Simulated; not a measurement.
**ZnGe2N3: a trial structure relaxed**

The task: take a trial cell of ZnGe2N3 to zero force and stress.

Method: DFT PBE, scalar-relativistic, plane waves, PAW.

## 1. The structure to begin with

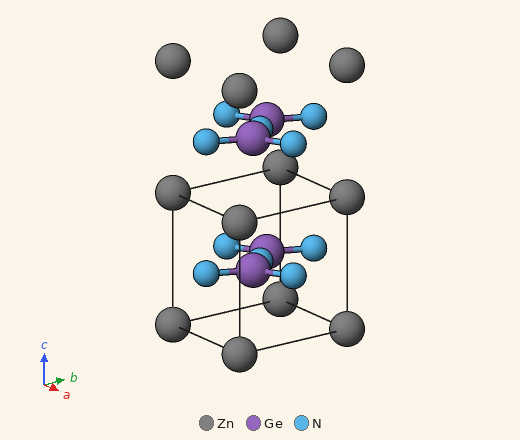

The starting structure, seen slightly off an axis (zinc grey, germanium purple, nitrogen blue). 1×1×2 cells are drawn. Atoms on the faces are drawn again on the opposite ones.

Coordinates:

```
CELL_PARAMETERS angstrom
5.26485 0.00000 0.00000
-2.63243 4.55950 0.00000
0.00000 0.00000 4.01909
ATOMIC_POSITIONS crystal
Zn 0.00000 0.00000 0.00000
Ge 0.33333 0.66667 0.50000
Ge 0.66667 0.33333 0.50000
N 0.50000 0.00000 0.50000
N 0.00000 0.50000 0.50000
N 0.50000 0.50000 0.50000
```

The cell is invented: random cell by space group and Wyckoff sites (P6/mmm, No. 191). Lengths come from tabulated atomic sizes and are only a guess.

## 2. A first look at the guess

File input.yaml:

```yaml
crystal:
  lattice:
    - [5.26485256, 0.0, 0.0]
    - [-2.63242628, 4.55949606, 0.0]
    - [0.0, 0.0, 4.0190921]
  atoms:
    - { symbol: Zn, position: [0.0, 0.0, 0.0] }
    - { symbol: Ge, position: [0.33333333, 0.66666667, 0.5] }
    - { symbol: Ge, position: [0.66666667, 0.33333333, 0.5] }
    - { symbol: "N", position: [0.5, 0.0, 0.5] }
    - { symbol: "N", position: [0.0, 0.5, 0.5] }
    - { symbol: "N", position: [0.5, 0.5, 0.5] }
basis:
  ecutwfc: 420
kpoints:
  mp_grid: { grid: [6, 6, 4] }
hamiltonian:
  xc: pbe
scf:
  occupations: { method: gaussian, width: 0.1 }
  lower_state_search: "off"
output:
  forces: true
  stress: true
  eigenvalues: true
```

On the command line:

```
dft run input.yaml --threads 1 --pin off --max-ram 2560MiB --backend cpu --events-out ev --progress --plain --runs-dir out
```

Log (excerpt; [...] marks lines left out):

```text
[...]
SCF converged after 8 iterations
Free energy (F): -13047.296842 eV
[...]
E sigma→0 (E₀):  -13047.282270 eV
Entropy (-TS):   -0.029145 eV (-4.858 meV/atom)
Fermi energy:    5.788231 eV
[...]
--- Forces (eV/Å), atoms counted from 1 ---
  atom   1  Zn     0.00000000     0.00000000     0.00000000
  atom   2  Ge    -0.00000000     0.00000000     0.00000000
  atom   3  Ge     0.00000000    -0.00000000     0.00000000
  atom   4  N      0.00000000     0.00000000     0.00000000
  atom   5  N     -0.00000000     0.00000000     0.00000000
  atom   6  N      0.00000000     0.00000000     0.00000000
[...]
--- Stress (GPa, compression-positive) ---
      103.890729       0.000000       0.000000
        0.000000     103.890729       0.000000
        0.000000       0.000000      -0.879252
  P = ⅓ Tr σ = 68.9674 GPa (689.674 kbar)
--- Band table (eV; the first three rows and the last of 21) ---
[...]
```

It took 2.5 s on 1 thread of Intel Xeon 6975P-C (Granite Rapids), shared host; peak memory 0.43 GiB.

From the probe: pressure 69.0 GPa, largest force 0.00 eV/Å, gap on this mesh none (metal). A cheap, loose relaxation comes first.

(Part 1 of 3 ends here.)
